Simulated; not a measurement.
# Be2Ir: the cost of one run

Method: DFT PBE, scalar-relativistic, plane waves, PAW.

## (1) The structure to begin with

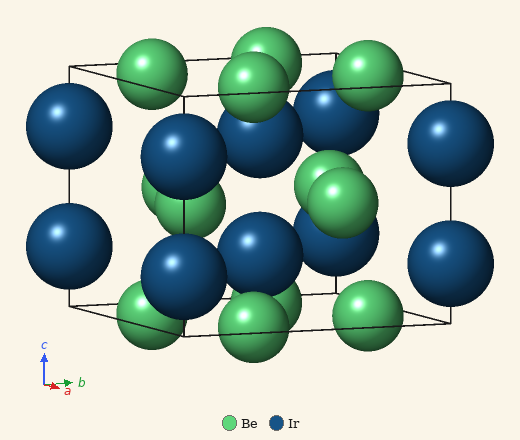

The starting structure, seen slightly off an axis (beryllium green, iridium blue). Atoms on the faces are drawn again on the opposite ones. The cell drawn here is the conventional one.

Coordinates:

```cif
data_structure
_symmetry_space_group_name_H-M 'I4/mcm'
_symmetry_Int_Tables_number 140
_cell_length_a 5.1830
_cell_length_b 5.1830
_cell_length_c 4.3143
_cell_angle_alpha 90.000
_cell_angle_beta 90.000
_cell_angle_gamma 90.000
_cell_volume 115.90
loop_
_atom_site_label
_atom_site_type_symbol
_atom_site_symmetry_multiplicity
_atom_site_Wyckoff_symbol
_atom_site_fract_x
_atom_site_fract_y
_atom_site_fract_z
_atom_site_occupancy
Be1 Be 8 h 0.16700 0.66700 0.00000 1
Ir1 Ir 4 a 0.00000 0.00000 0.25000 1
```

This is candidate A: Cr2B type (I4/mcm, No. 140).

(A quick probe on a coarse mesh, which set the mesh and smearing, is not shown.)

## (3) A loose first relaxation (candidate A)

The input, input.yaml:

```yaml
crystal:
  lattice:
    - [-2.5914836584, 2.5914836584, 2.157153996]
    - [2.5914836584, -2.5914836584, 2.157153996]
    - [2.5914836584, 2.5914836584, -2.157153996]
  atoms:
    - { symbol: Be, position: [0.667, 0.167, 0.834] }
    - { symbol: Be, position: [0.167, 0.333, 0.5] }
    - { symbol: Be, position: [0.333, 0.833, 0.166] }
    - { symbol: Be, position: [0.833, 0.667, 0.5] }
    - { symbol: Ir, position: [0.25, 0.25, 0.0] }
    - { symbol: Ir, position: [0.75, 0.75, 0.0] }
basis:
  ecutwfc: 420
kpoints:
  mp_grid: { grid: [6, 6, 6] }
hamiltonian:
  xc: pbe
scf:
  occupations: { method: gaussian, width: 0.1 }
  lower_state_search: "off"
output:
  forces: true
  stress: true
  eigenvalues: true
relax:
  adjacent_minimum: "off"
  f_tol: 0.04
  max_steps: 70
  cell: { stress_tol: 0.4 }
```

The run is started by

```bash
dft run input.yaml --threads 1 --pin off --max-ram 2560MiB --backend cpu --events-out ev --progress --plain --runs-dir out
```

Q: Estimate wall time and peak memory on 1 thread of Intel Xeon Platinum 8488C (Sapphire Rapids), shared host.

About 38 s, with a peak of 0.41 GiB.
